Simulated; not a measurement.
# BeGeSb2: the cell at several levels of theory

How does the equilibrium cell of BeGeSb2, ordered on the wurtzite lattice (P3m1) with 4 atoms a cell depend on the functional? It is relaxed with PBE, r2SCAN, PBEsol, LDA and HSE06. This is a trial cell built on a prototype, not taken from a measured structure, and it needn't be the compound's ground state.

The runs shown are made with an electronic-structure code. PAW datasets, plane waves, zero pressure. These are computed values for a spin-unpolarised cell that may be hypothetical; none is a measurement.

**1. The cell**

This is the cell as the run starts from it, not yet at rest; its lengths are not the crystal's.

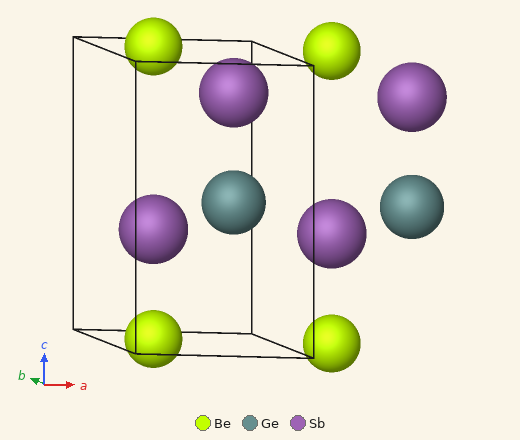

The cell seen slightly off an axis (beryllium green, germanium teal, antimony purple). 2×1×1 cells are drawn.

As a file:

```
Be Ge Sb
1.0
     3.99528    0.00000    0.00000
    -1.99764    3.46001    0.00000
     0.00000    0.00000    6.52429
Be Ge Sb
1 1 2
Cartesian
  0.0000 2.3067 0.0000
  1.9976 1.1533 3.2621
  0.0000 2.3067 2.4466
  1.9976 1.1533 5.7088
```

**2. Relaxing with PBE**

Input file input.yaml:

```yaml
crystal:
  lattice:
    - [3.9952810698, 0.0, 0.0]
    - [-1.9976405349, 3.4600149017, 0.0]
    - [0.0, 0.0, 6.524293987]
  atoms:
    - { symbol: Be, position: [0.3333333333, 0.6666666667, 0.0] }
    - { symbol: Ge, position: [0.6666666667, 0.3333333333, 0.5] }
    - { symbol: Sb, position: [0.3333333333, 0.6666666667, 0.375] }
    - { symbol: Sb, position: [0.6666666667, 0.3333333333, 0.875] }
kpoints:
  mp_grid: { grid: [6, 6, 4] }
hamiltonian:
  xc: pbe
scf:
  occupations: { method: fermi_dirac, width: 0.02 }
relax:
  f_tol: 0.005
  cell: {}
output:
  write_density: true
  write_potential: true
  elf: true
  volumetric_format: npy
```

Started as:

```sh
dft run input.yaml --threads 2 --pin off --max-ram 2211MiB --backend cpu --events-out ev --progress --plain --runs-dir out
```

The log of the run:

```text
Warning: RAYON_NUM_THREADS=2 ignored (pool sized by the plan → 2); use --threads N
Engine: dft, x86_64-unknown-linux-gnu
Pseudopotentials: kind: paw
Pseudopotential: Be, paw, valence charge 2, recommended cutoff 420 eV (normal), Be.paw
Pseudopotential: Ge, paw, valence charge 14, recommended cutoff 420 eV (normal), Ge.paw
Pseudopotential: Sb, paw, valence charge 15, recommended cutoff 420 eV (normal), Sb.paw
Functional definition: PBE
  parameter kappa = 0.804
  parameter beta = 0.06672455060314922
  exchange = pbe_x(kappa = kappa, mu = beta*pi^2/3)
  correlation = pbe_c(beta = beta)
Crystal: 4 atoms, lattice volume = 90.190 Å³
Basis set: ecut = 420 eV, 1761 PW (Γ), exchange–correlation on 54×54×90 points (8 copies of the dense FFT grid, shifted against one another)
Bands: 28, of which v1, the nominal top of the filled ones, is band 23 counted from 1 (22 counted from 0)
Symmetry: 6 space group operations
Space group: P3m1 (ITA 156), of the structure as read, at distance tolerance 4.5e-5 Å
k-points: 24 of 144 (time reversal used)
Non-local potential: Be, projectors of the file, l = 0: 2, l = 1: 2, l = 2: 1
Non-local potential: Ge, projectors of the file, l = 0: 2, l = 1: 2, l = 2: 3, l = 3: 1
Non-local potential: Sb, projectors of the file, l = 0: 2, l = 1: 2, l = 2: 2, l = 3: 2
PAW form: soft (Blöchl's): semilocal exchange-correlation on the pseudo side does not see the compensation charge
PAW one-centre angular grid: Be, 110 points (default); XC on 64 Gauss nodes
PAW one-centre angular grid: Ge, 590 points (default); XC on 64 Gauss nodes
PAW one-centre angular grid: Sb, 590 points (default); XC on 64 Gauss nodes
Initial density: superposition of atomic densities (neutral atoms: chi_scale 0, normalization atom), corrected by the library's trained network
Initial wavefunctions: pseudopotential atomic-orbital guess
Functional: x = pbe(κ = 0.804, μ = 0.2195149727645171), c = pbe(β = 0.06672455060314922)
SCF iter   1: F=—  HF=-17355.117768 eV  |F-HF|=—  |Δ(HF+E_count)|=         —  Δρ=2.19e-3  dr2=8.17e-3  ethr=1.77e-3  ⟨swp⟩=7.3  Hψ=3188  notcnv=0
preconditioner: auto → LDOS  [metal: Δε(μ)=0.019 eV  Ē_g=8.737 eV  σ=0.020 eV  W_gap=0.23  n_scr=22 (ndim 8)  ℏωp=15.6 eV  f_vac=0.021  D(μ)=3.22/eV (n_scr^D=22)  β→1.0]
SCF iter   2: F=—  HF=-17355.115054 eV  |F-HF|=—  |Δ(HF+E_count)|=   2.71e-3  Δρ=1.68e-3  dr2=2.31e-3  ethr=1.78e-5  ⟨swp⟩=2.4  Hψ=1532  notcnv=0  defer=14
SCF iter   3: F=—  HF=-17355.113913 eV  |F-HF|=—  |Δ(HF+E_count)|=   1.14e-3  Δρ=4.87e-4  dr2=2.36e-4  ethr=5.01e-6  ⟨swp⟩=2.0  Hψ=1316  notcnv=0  defer=14
SCF iter   4: F=—  HF=-17355.113825 eV  |F-HF|=—  |Δ(HF+E_count)|=   8.80e-5  Δρ=2.03e-4  dr2=4.43e-5  ethr=5.14e-7  ⟨swp⟩=2.0  Hψ=1154  notcnv=0  defer=14
SCF iter   5: F=—  HF=-17355.113784 eV  |F-HF|=—  |Δ(HF+E_count)|=   4.05e-5  Δρ=9.47e-5  dr2=1.51e-5  ethr=9.63e-8  ⟨swp⟩=2.3  Hψ=1167  notcnv=0  defer=14
SCF iter   6: F=—  HF=-17355.113784 eV  |F-HF|=—  |Δ(HF+E_count)|=   5.25e-7  Δρ=4.57e-5  dr2=3.91e-6  ethr=3.27e-8  ⟨swp⟩=2.5  Hψ=1132  notcnv=0  defer=14
SCF iter   7: F=—  HF=-17355.113783 eV  |F-HF|=—  |Δ(HF+E_count)|=   4.33e-7  Δρ=1.36e-5  dr2=2.91e-7  ethr=8.49e-9  ⟨swp⟩=2.0  Hψ=1210  notcnv=0  defer=14
SCF iter   8: F=-17355.113783 eV  HF=-17355.113783 eV  |F-HF|=2.50e-8  |Δ(HF+E_count)|=   3.98e-8  Δρ=5.03e-6  dr2=3.88e-8  ethr=2.17e-10  ⟨swp⟩=8.8  Hψ=4005  notcnv=0
SCF 1 converged in 8 iterations: F = -17355.113783 eV  dr2 = 3.88e-8
relax step   1: F+E_penalty+E_count = -17355.11378331 eV  Δ(F+E_penalty+E_count) = +0.000e0 eV  max|allowed force component| = 3.133e0 eV/Å  Δτ_max = 0.0000 Å  P = +13.838 GPa  Ω = 90.190 Å³  (8 SCF iters, dr2 threshold 1.00e-7 eV, accepted)
Crystal: 4 atoms, lattice volume = 98.026 Å³
Basis set: ecut = 420 eV, 1919 PW (Γ), exchange–correlation on 54×54×90 points (8 copies of the dense FFT grid, shifted against one another)
Initial density: handed on by an earlier stage of this run
Initial wavefunctions: those handed on with the density
iter 1 solved again at ethr=1.33e-4 eV; its pass at ethr=3.10e-3 eV (dr2=6.11e-2 eV) is discarded
SCF iter   1: F=—  HF=-17356.211483 eV  |F-HF|=—  |Δ(HF+E_count)|=         —  Δρ=1.02e-2  dr2=6.14e-2  ethr=1.33e-4  ⟨swp⟩=1.9  Hψ=4122  notcnv=0
preconditioner: auto → LDOS  [insulator: Δε(μ)=0.160 eV  Ē_g=8.177 eV  σ=0.020 eV  W_gap=0.55  n_scr=22 (ndim 8)  ℏωp=15.0 eV  f_vac=0.035  D(μ)=2.22/eV (n_scr^D=22)  ε∞_Penn≈4.4  β→1.0]
SCF iter   2: F=—  HF=-17356.206548 eV  |F-HF|=—  |Δ(HF+E_count)|=   4.93e-3  Δρ=2.72e-3  dr2=1.09e-2  ethr=1.33e-4  ⟨swp⟩=3.0  Hψ=1295  notcnv=0
SCF iter   3: F=—  HF=-17356.205235 eV  |F-HF|=—  |Δ(HF+E_count)|=   1.31e-3  Δρ=1.66e-3  dr2=3.63e-3  ethr=2.37e-5  ⟨swp⟩=3.0  Hψ=1440  notcnv=0
SCF iter   4: F=—  HF=-17356.204135 eV  |F-HF|=—  |Δ(HF+E_count)|=   1.10e-3  Δρ=4.60e-4  dr2=3.34e-4  ethr=7.90e-6  ⟨swp⟩=2.0  Hψ=1224  notcnv=0
SCF iter   5: F=—  HF=-17356.203980 eV  |F-HF|=—  |Δ(HF+E_count)|=   1.55e-4  Δρ=2.16e-4  dr2=1.01e-4  ethr=7.26e-7  ⟨swp⟩=2.0  Hψ=1223  notcnv=0
SCF iter   6: F=—  HF=-17356.203959 eV  |F-HF|=—  |Δ(HF+E_count)|=   2.09e-5  Δρ=3.55e-5  dr2=2.89e-6  ethr=2.20e-7  ⟨swp⟩=2.0  Hψ=1127  notcnv=0
SCF iter   7: F=-17356.203960 eV  HF=-17356.203960 eV  |F-HF|=4.12e-8  |Δ(HF+E_count)|=   3.56e-7  Δρ=9.74e-6  dr2=1.59e-7  ethr=8.70e-10  ⟨swp⟩=9.8  Hψ=4515  notcnv=0
SCF 2 converged in 7 iterations: F = -17356.203960 eV  dr2 = 1.59e-7
relax step   2: F+E_penalty+E_count = -17356.20395968 eV  Δ(F+E_penalty+E_count) = -1.090e0 eV  max|allowed force component| = 6.285e-1 eV/Å  Δτ_max = 0.1942 Å  P = +3.795 GPa  Ω = 98.026 Å³  energy of the carried Pulay correction = -1.728e-3 eV  (7 SCF iters, dr2 threshold 4.00e-7 eV, accepted)
Crystal: 4 atoms, lattice volume = 102.081 Å³
Basis set: ecut = 420 eV, 1991 PW (Γ), exchange–correlation on 54×54×90 points (8 copies of the dense FFT grid, shifted against one another)
iter 1 solved again at ethr=1.69e-4 eV; its pass at ethr=3.10e-3 eV (dr2=7.78e-2 eV) is discarded
SCF iter   1: F=—  HF=-17356.317031 eV  |F-HF|=—  |Δ(HF+E_count)|=         —  Δρ=5.35e-3  dr2=8.05e-2  ethr=1.69e-4  ⟨swp⟩=1.5  Hψ=3757  notcnv=0
preconditioner: auto → LDOS  [metal: Δε(μ)=0.042 eV  Ē_g=7.930 eV  σ=0.020 eV  W_gap=0.46  n_scr=22 (ndim 8)  ℏωp=14.7 eV  f_vac=0.034  D(μ)=1.50/eV (n_scr^D=2)  β→1.0]
SCF iter   2: F=—  HF=-17356.303184 eV  |F-HF|=—  |Δ(HF+E_count)|=   1.38e-2  Δρ=2.48e-3  dr2=2.22e-2  ethr=1.69e-4  ⟨swp⟩=3.0  Hψ=1474  notcnv=0
SCF iter   3: F=—  HF=-17356.300056 eV  |F-HF|=—  |Δ(HF+E_count)|=   3.13e-3  Δρ=1.39e-3  dr2=7.71e-3  ethr=4.83e-5  ⟨swp⟩=3.0  Hψ=1475  notcnv=0
SCF iter   4: F=—  HF=-17356.298512 eV  |F-HF|=—  |Δ(HF+E_count)|=   1.54e-3  Δρ=4.44e-4  dr2=7.95e-4  ethr=1.68e-5  ⟨swp⟩=2.2  Hψ=970  notcnv=0
SCF iter   5: F=—  HF=-17356.298329 eV  |F-HF|=—  |Δ(HF+E_count)|=   1.83e-4  Δρ=1.38e-4  dr2=8.20e-5  ethr=1.73e-6  ⟨swp⟩=2.0  Hψ=1157  notcnv=0  defer=1
SCF iter   6: F=—  HF=-17356.298243 eV  |F-HF|=—  |Δ(HF+E_count)|=   8.62e-5  Δρ=2.74e-5  dr2=2.29e-6  ethr=1.78e-7  ⟨swp⟩=2.0  Hψ=785  notcnv=0  defer=1
SCF iter   7: F=-17356.298243 eV  HF=-17356.298243 eV  |F-HF|=9.44e-9  |Δ(HF+E_count)|=   2.37e-7  Δρ=6.36e-6  dr2=4.06e-8  ethr=8.70e-10  ⟨swp⟩=9.9  Hψ=4741  notcnv=0
SCF 3 converged in 7 iterations: F = -17356.298243 eV  dr2 = 4.06e-8
relax step   3: F+E_penalty+E_count = -17356.29824274 eV  Δ(F+E_penalty+E_count) = -9.428e-2 eV  max|allowed force component| = 4.219e-1 eV/Å  Δτ_max = 0.0725 Å  P = +0.730 GPa  Ω = 102.081 Å³  energy of the carried Pulay correction = -2.568e-3 eV  (7 SCF iters, dr2 threshold 4.00e-7 eV, accepted)
[... 11 lines left out ...]
relax step   4: F+E_penalty+E_count = -17356.31888932 eV  Δ(F+E_penalty+E_count) = -2.065e-2 eV  max|allowed force component| = 8.025e-2 eV/Å  Δτ_max = 0.0401 Å  P = -0.097 GPa  Ω = 104.140 Å³  energy of the carried Pulay correction = -2.980e-3 eV  (6 SCF iters, dr2 threshold 4.00e-7 eV, accepted)
[... 9 lines left out ...]
relax step   5: F+E_penalty+E_count = -17356.32070991 eV  Δ(F+E_penalty+E_count) = -1.821e-3 eV  max|allowed force component| = 3.786e-2 eV/Å  Δτ_max = 0.0081 Å  P = +0.002 GPa  Ω = 103.831 Å³  energy of the carried Pulay correction = -2.919e-3 eV  (5 SCF iters, dr2 threshold 4.00e-7 eV, accepted)
[... 9 lines left out ...]
relax step   6: F+E_penalty+E_count = -17356.32084270 eV  Δ(F+E_penalty+E_count) = -1.328e-4 eV  max|allowed force component| = 9.875e-3 eV/Å  Δτ_max = 0.0021 Å  P = +0.009 GPa  Ω = 103.816 Å³  energy of the carried Pulay correction = -2.916e-3 eV  (4 SCF iters, dr2 threshold 8.96e-8 eV, accepted)
[... 8 lines left out ...]
relax step   7: F+E_penalty+E_count = -17356.32084951 eV  Δ(F+E_penalty+E_count) = -6.816e-6 eV  max|allowed force component| = 1.036e-3 eV/Å  Δτ_max = 0.0006 Å  P = +0.003 GPa  Ω = 103.821 Å³  energy of the carried Pulay correction = -2.917e-3 eV  (4 SCF iters, dr2 threshold 6.10e-9 eV, accepted)
Basis set: ecut = 420 eV, 2009 PW (Γ), exchange–correlation on 60×60×96 points (8 copies of the dense FFT grid, shifted against one another)
Initial wavefunctions: pseudopotential atomic-orbital guess (no wavefunctions were taken with the density)
iter 1 solved again at ethr=1.14e-6 eV; its pass at ethr=3.10e-3 eV (dr2=5.24e-4 eV) is discarded
SCF iter   1: F=—  HF=-17356.288570 eV  |F-HF|=—  |Δ(HF+E_count)|=         —  Δρ=1.40e-3  dr2=1.04e-4  ethr=1.14e-6  ⟨swp⟩=3.0  Hψ=4667  notcnv=0
preconditioner: auto → LDOS  [insulator: Δε(μ)=0.115 eV  Ē_g=7.886 eV  σ=0.020 eV  W_gap=0.85  n_scr=22 (ndim 8)  ℏωp=14.6 eV  f_vac=0.035  D(μ)=0.74/eV (n_scr^D=2)  ε∞_Penn≈4.4  β→1.0]
SCF iter   2: F=—  HF=-17356.323799 eV  |F-HF|=—  |Δ(HF+E_count)|=   3.52e-2  Δρ=1.52e-4  dr2=9.33e-5  ethr=2.26e-7  ⟨swp⟩=2.8  Hψ=1048  notcnv=0
SCF iter   3: F=—  HF=-17356.323620 eV  |F-HF|=—  |Δ(HF+E_count)|=   1.79e-4  Δρ=1.21e-4  dr2=1.25e-5  ethr=2.03e-7  ⟨swp⟩=2.1  Hψ=822  notcnv=0
SCF iter   4: F=—  HF=-17356.323784 eV  |F-HF|=—  |Δ(HF+E_count)|=   1.64e-4  Δρ=5.72e-5  dr2=6.69e-6  ethr=2.72e-8  ⟨swp⟩=2.0  Hψ=1102  notcnv=0
SCF iter   5: F=—  HF=-17356.323817 eV  |F-HF|=—  |Δ(HF+E_count)|=   3.33e-5  Δρ=1.18e-5  dr2=2.05e-7  ethr=1.45e-8  ⟨swp⟩=2.0  Hψ=1102  notcnv=0
SCF iter   6: F=—  HF=-17356.323818 eV  |F-HF|=—  |Δ(HF+E_count)|=   1.42e-6  Δρ=3.20e-6  dr2=8.30e-9  ethr=4.46e-10  ⟨swp⟩=2.0  Hψ=1107  notcnv=0
SCF iter   7: F=—  HF=-17356.323819 eV  |F-HF|=—  |Δ(HF+E_count)|=   2.26e-8  Δρ=9.73e-7  dr2=1.28e-9  ethr=1.80e-11  ⟨swp⟩=2.0  Hψ=986  notcnv=0
SCF iter   8: F=—  HF=-17356.323819 eV  |F-HF|=—  |Δ(HF+E_count)|=   1.00e-9  Δρ=3.03e-7  dr2=2.49e-10  ethr=2.79e-12  ⟨swp⟩=2.0  Hψ=1094  notcnv=0
SCF iter   9: F=-17356.323819 eV  HF=-17356.323819 eV  |F-HF|=7.28e-12  |Δ(HF+E_count)|=  1.78e-10  Δρ=6.27e-8  dr2=5.16e-12  ethr=1.00e-12  ⟨swp⟩=5.0  Hψ=3262  notcnv=0
SCF 8 converged in 9 iterations: F = -17356.323819 eV  dr2 = 5.16e-12
relax step   8: F+E_penalty+E_count = -17356.32381851 eV  Δ(F+E_penalty+E_count) = -2.969e-3 eV  max|allowed force component| = 1.199e-3 eV/Å  Δτ_max = 0.0000 Å  P = +0.023 GPa  Ω = 103.821 Å³  stress off target by 3.42e-2 GPa  SCF on the basis re-selected at this cell (its energy is not comparable with the rows above)  (9 SCF iters)
basis re-selected at this cell: Δ(F+E_penalty+E_count) = -2.969e-3 eV, ΔP = +0.020 GPa vs the last step (what re-selecting the basis moved, of the pressure what is left beyond the Pulay correction that the steps carried, after the strain that the cell walked since its last selection, with what the two solves' SCF thresholds leave and, on support functions, any second-order correction that the steps lacked; it is no measure of the basis error at this ecutwfc). The dense FFT grid was sized anew with the basis: this SCF ran on 30×30×48 points, the steps before it on 27×27×45, so part of this shift can come from that change (see relax.cell in the input reference). This SCF's stress stands 3.42e-2 GPa from its target on what of the cell is left free (relax.cell.stress_tol is 5.00e-2 GPa) and its largest allowed force component is 1.20e-3 eV/Å (relax.f_tol is 5.00e-3 eV/Å): within both
SCF converged after 9 iterations
Free energy (F): -17356.323819 eV
Harris-Foulkes:  -17356.323819 eV  (|F-HF|=7.28e-12)
Internal energy: -17356.322719 eV  (E = F + TS)
E sigma→0 (E₀):  -17356.323269 eV
Entropy (-TS):   -0.001099 eV (-0.275 meV/atom)
Fermi energy:    7.659834 eV
--- Per-component energies (eV) ---
  E_band       = -553.809807
  E_kinetic    = 543.104082
  E_local      = -6287.319080  (includes V_loc(G=0)·N_el)
  E_nonlocal   = 1148.395438
  E_hartree    = 2811.669047
  E_xc         = -370.216605
  E_vxc        = -275.323616  (∫ρ·V_xc dr)
  E_paw        = -11231.670033  (= ΣΔE_a)
  E_vpaw       = -1306.005095  (= ΣTr[D̂ρ^β])
  E_aug_tail   = 0.000342  (compensation charges beyond the density's cutoff)
  E_ewald      = -3970.285912
  E_smearing   = -0.001099  (= −TS)
  E_closure    = -0.000000  (closes the sum)
  Σ components = -17356.323819   (vs F -17356.323819, Δ=0.00e0)
--- Forces (eV/Å), atoms counted from 1 ---
  atom   1  Be    -0.00000000     0.00000000     0.00056220
  atom   2  Ge    -0.00000000     0.00000000    -0.00102623
  atom   3  Sb     0.00000000     0.00000000     0.00119873
  atom   4  Sb     0.00000000     0.00000000    -0.00073527
  max |Σ_I F_I| component: 5.67e-7 eV/Å
--- Stress (GPa, compression-positive) ---
        0.016687       0.000000      -0.000000
        0.000000       0.016687       0.000000
       -0.000000       0.000000       0.034155
  P = ⅓ Tr σ = 0.0225 GPa (0.225 kbar)
--- Band table (eV; the first three rows and the last of 24) ---
  k-point 0: bands = ["-21.6035", "-21.6035", "-21.5416", "-21.5416", "-21.5346", "-20.8309", "-20.7578", "-20.7578", "-20.6240", "-20.6240", "-17.2842", "-17.2842", "-17.2613", "-17.2576", "-17.2576", "-4.4634", "-1.9023", "0.5412", "6.2655", "6.2655", "6.8383", "7.5374", "8.0483", "8.0483", "9.6784", "9.6784", "10.1701", "10.9601"]
  k-point 1: bands = ["-21.6035", "-21.6035", "-21.5416", "-21.5416", "-21.5346", "-20.8308", "-20.7578", "-20.7578", "-20.6240", "-20.6240", "-17.2842", "-17.2842", "-17.2614", "-17.2576", "-17.2576", "-4.3781", "-2.3046", "1.3089", "5.4354", "6.3772", "6.3772", "7.7419", "7.7419", "8.0350", "9.9503", "9.9503", "10.4068", "11.3167"]
  k-point 2: bands = ["-21.6035", "-21.6035", "-21.5416", "-21.5416", "-21.5346", "-20.8307", "-20.7578", "-20.7578", "-20.6240", "-20.6240", "-17.2842", "-17.2842", "-17.2614", "-17.2576", "-17.2576", "-4.2735", "-2.6396", "2.3443", "4.1283", "6.5353", "6.5353", "7.4316", "7.4316", "8.2135", "10.1393", "10.2118", "10.2118", "11.8762"]
  k-point 23: bands = ["-21.5993", "-21.5989", "-21.5428", "-21.5427", "-21.5304", "-20.8267", "-20.7595", "-20.7595", "-20.6193", "-20.6181", "-17.2883", "-17.2808", "-17.2604", "-17.2604", "-17.2582", "-1.8631", "-1.8629", "-0.5077", "2.9908", "3.4091", "4.4180", "5.5712", "6.3190", "7.9738", "9.7874", "10.5881", "12.6119", "12.8387"]
--- Relaxed structure (7 steps of the walk, 7 accepted, 1 SCFs on fresh bases) ---
  F+E_penalty+E_count = -17356.32381851 eV   max|allowed force component| = 1.199e-3 eV/Å   (the final SCF, on the basis selected at the relaxed cell)
  cell:  # Å, volume = 103.8206 Å³
    - [4.1680124246032015, -1.4641545588989606e-32, 5.169532995895904e-17]
    - [-2.0840062123016008, 3.609604642995545, -1.2923832489739771e-17]
    - [8.441847382326648e-17, 2.4369514293220137e-17, 6.900726897540758]
  atoms:
    - { symbol: Be, position: [0.3333333333333332, 0.6666666666666665, -0.022570556480986513] }
    - { symbol: Ge, position: [0.6666666666666666, 0.33333333333333326, 0.5213472064802311] }
    - { symbol: Sb, position: [0.3333333333333332, 0.6666666666666665, 0.3440324010649728] }
    - { symbol: Sb, position: [0.6666666666666666, 0.33333333333333326, 0.9071909489357826] }
```

Run time: 68 s. Hardware: 2 threads of Intel Xeon at 2.50GHz (Skylake/Cascade Lake), shared host; peak memory 0.42 GiB.

Step by step:

```tsv
step	energy change (meV/atom)	largest force (eV/Å)	pressure (GPa)	volume (Å³/atom)
1	0.0	3.1330	13.84	22.548
2	-272.5	0.6285	3.79	24.506
3	-296.1	0.4219	0.73	25.520
4	-301.3	0.0803	-0.10	26.035
5	-301.7	0.0379	0.00	25.958
6	-301.8	0.0099	0.01	25.954
7	-301.8	0.0010	0.00	25.955
8	-302.5	0.0012	0.02	25.955
```

Step 8 solves the same cell on a plane-wave basis chosen anew, so the energy can jump there without a move.

The table lists every geometry solved, with passes on a fresh basis, whose energies don't compare exactly with the rows above.

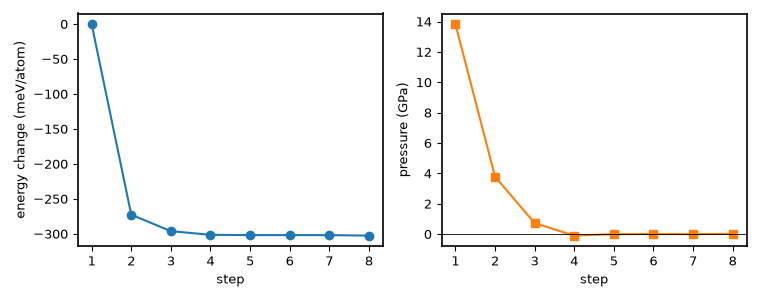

How energy and pressure fell into place.

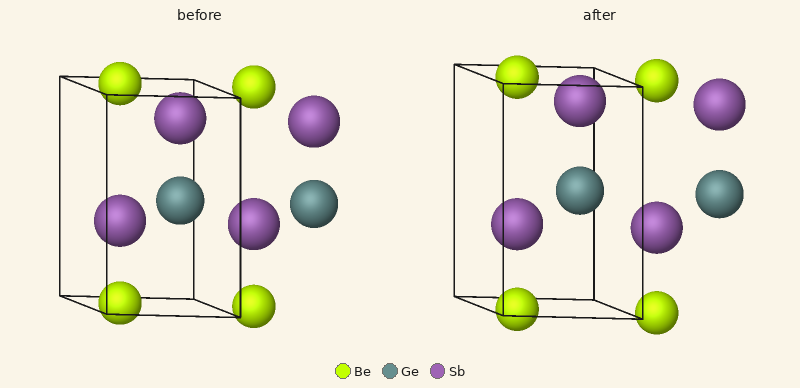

The cell before (left) and after (right), drawn at the same scale.

```
                       before   after    change
                a (Å)   3.995   4.168   +4.32 %
                c (Å)   6.524   6.901   +5.77 %
     volume (Å³/atom)  22.548  25.955  +15.11 %
shortest distance (Å)   2.447   2.455   +0.33 %
          space group    P3m1    P3m1      same
```

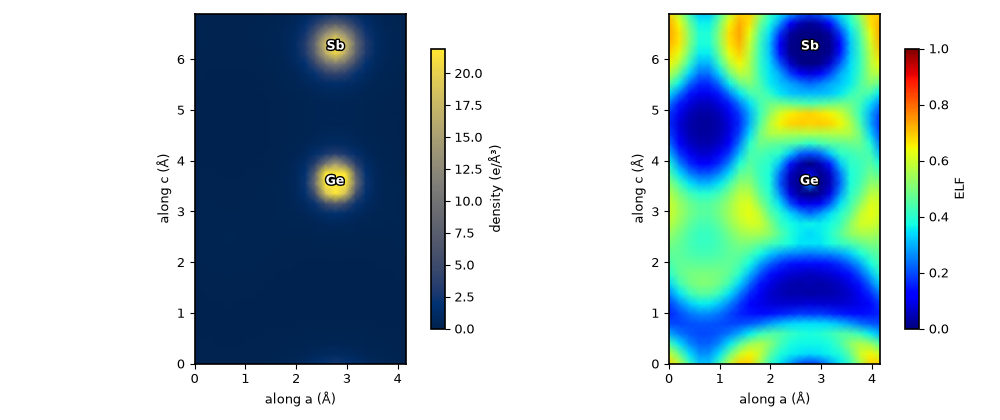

Density (left) and ELF (right) in a lattice plane of the grid's cell (edges 4.17 and 6.90 Å, at 0.333 of the third edge), which holds Ge and Sb. Only atoms in the plane are labelled; the density scale stops at 21.93 e/Å³. Both are smooth fields of the valence electrons: close to the nuclei they are not physical.

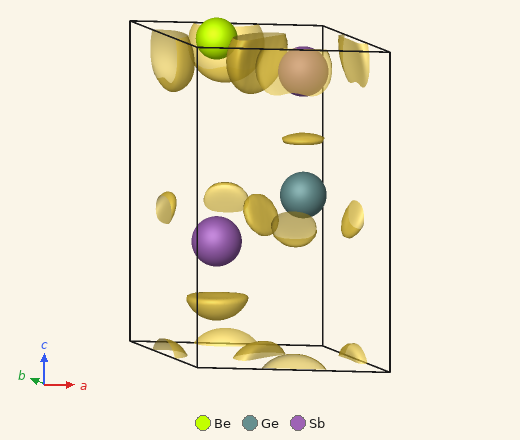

Surface of ELF = 0.68, drawn in one cell.

Maxima of ELF outside the ion cores: 0.89 on the Be–Sb line, 1.1 Å from Be; 0.74 on the Ge–Sb line, 1.3 Å from Ge.

(Part 1 of 4 ends here.)
